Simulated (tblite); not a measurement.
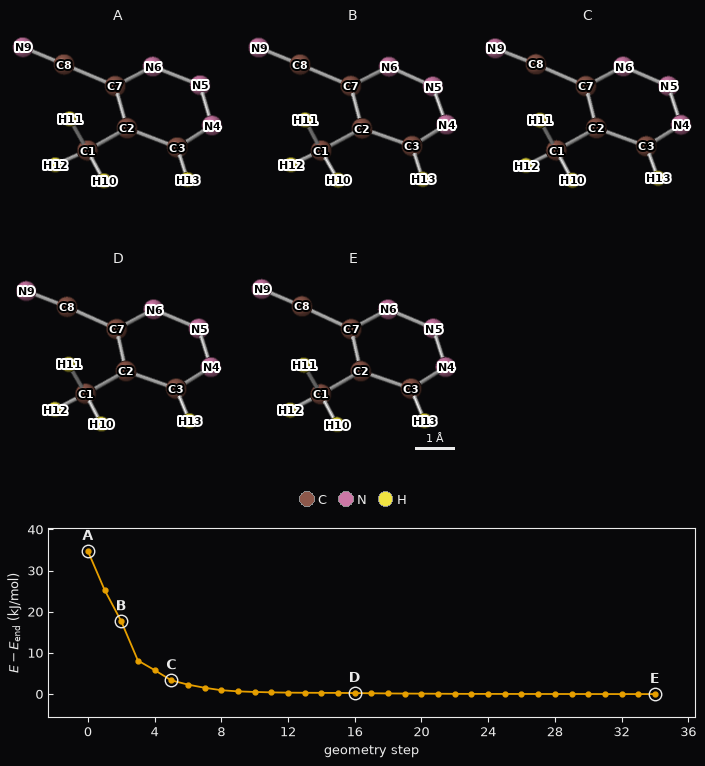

Frames of a relaxation of C₅H₄N₄, marked on the history of the run. A ball-and-stick model, seen from a free direction.

Level of theory: GFN2-xTB geometry optimisation, gas phase (tblite). 

> Describe the path.

The largest move after the best rigid fit is that of N9, 0.12 Å. Largest moves by element: N 0.12 Å, H 0.11 Å, C 0.10 Å. Near-neighbour distances that change, for instance: N5–N6 1.327 → 1.282 Å, C1–H11 1.132 → 1.090 Å, N4–N5 1.333 → 1.292 Å, C1–H12 1.122 → 1.090 Å. Among the angles between lasting bonds that change: C3–C2–C7 118.9° → 113.0°, N4–C3–H13 121.2° → 116.1°, N6–C7–C8 121.5° → 117.7°. Over 34 geometry steps the energy falls by 34.8 kJ/mol. From step 0 to 2: N5 moves most (0.08 Å), energy −17.1 kJ/mol. From step 2 to 5: N9 moves most (0.05 Å), energy −14.3 kJ/mol. From step 5 to 16: H11 moves most (0.06 Å), energy −3.10 kJ/mol. From step 16 to 34: N9 moves most (0.07 Å), energy −0.25 kJ/mol.

| step | E − E(0), kJ/mol |
| --- | --- |
| 0 | 0.00 |
| 1 | -9.43 |
| 2 | -17.08 |
| 3 | -26.61 |
| 4 | -28.94 |
| 5 | -31.43 |
| 6 | -32.46 |
| 7 | -33.24 |
| 8 | -33.83 |
| 9 | -34.11 |
| 10 | -34.25 |
| 11 | -34.35 |
| 13 | -34.45 |
| 14 | -34.46 |
| 15 | -34.48 |
| 16 | -34.52 |
| 18 | -34.61 |
| 19 | -34.64 |
| 20 | -34.66 |
| 21 | -34.68 |
| 23 | -34.72 |
| 24 | -34.73 |
| 25 | -34.73 |
| 26 | -34.74 |
| 28 | -34.75 |
| 29 | -34.75 |
| 30 | -34.76 |
| 31 | -34.76 |
| 33 | -34.77 |
| 34 | -34.77 |
